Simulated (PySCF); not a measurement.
BrNO (Nitrosyl Bromide)

```xyz
3

O    -1.1863   -0.3078   -0.1526
N    -0.4091    0.4887    0.0387
Br    1.6038   -0.2133    0.0954
```

Geometry: PBE0-D3(BJ)/def2-SVP.

Theory: PySCF 2.14.0, PBE/pcSseg-1 Br:us-x2c-TZVPall-2c, SCF density, gas phase, X2C.

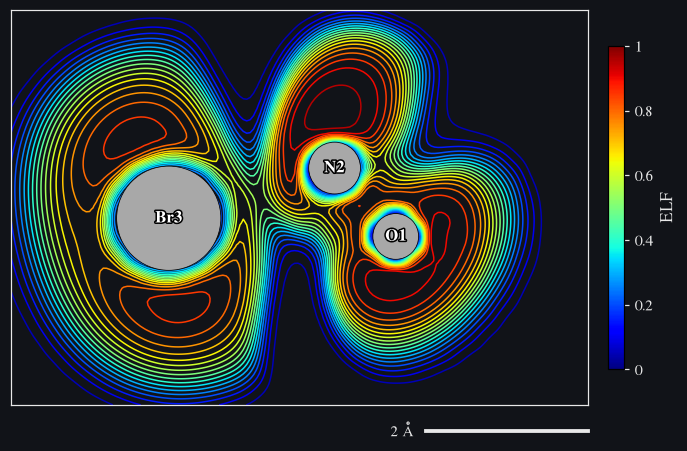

Figure 1. Electron localisation function on the molecular plane. Grey discs cover the atomic cores.

> Read the bonding off the picture.

Atoms in the plane: O, N and Br.
N–O (1.13 Å): the ELF peaks at about 0.85 between the atoms: a multiple bond.
Br–N (2.13 Å): the ELF peaks at about 0.85 in the valence shell of N, 0.6 Å from its nucleus, and is about 0.55 at the midpoint.
The ELF also peaks beside Br3, O1 and N2, away from the bonds: lone-pair regions.

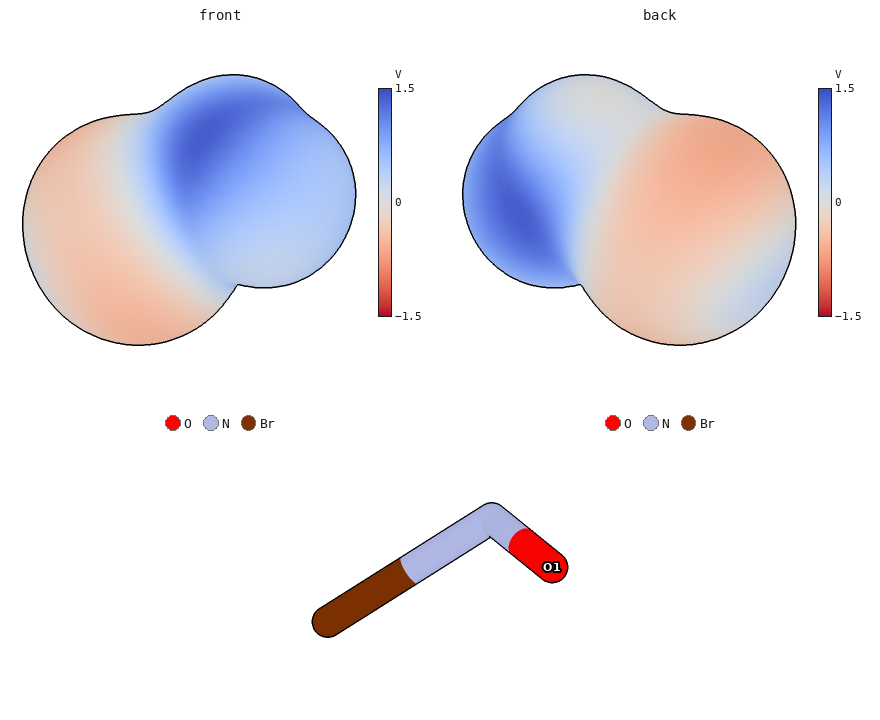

Figure 2. The electrostatic potential painted on the density surface at 0.002 e/bohr³, seen at a tilt and from behind; the colour scale runs from red (negative) to blue (positive). The bare structure is drawn below in the same view.

> Which sites attract a positive test charge, and which a negative one?

A positive charge is drawn to the negative regions and a negative charge to the positive ones. The most negative region (about −0.6 V, or −14 kcal/mol for a unit charge) lies over Br3, the most positive (about +1.4 V, or +32 kcal/mol for a unit charge) over N2. Br3 shows a σ-hole: about +0.3 V at the tip opposite its bond, against about −0.4 V, or −9 kcal/mol for a unit charge on its flanks.

Cost: the PySCF run behind this (3 atoms in its input) took 6.4 s on one thread of Intel Xeon 6975P-C, with a peak memory of 0.46 GiB. The host was shared with other jobs, which can slow a run.
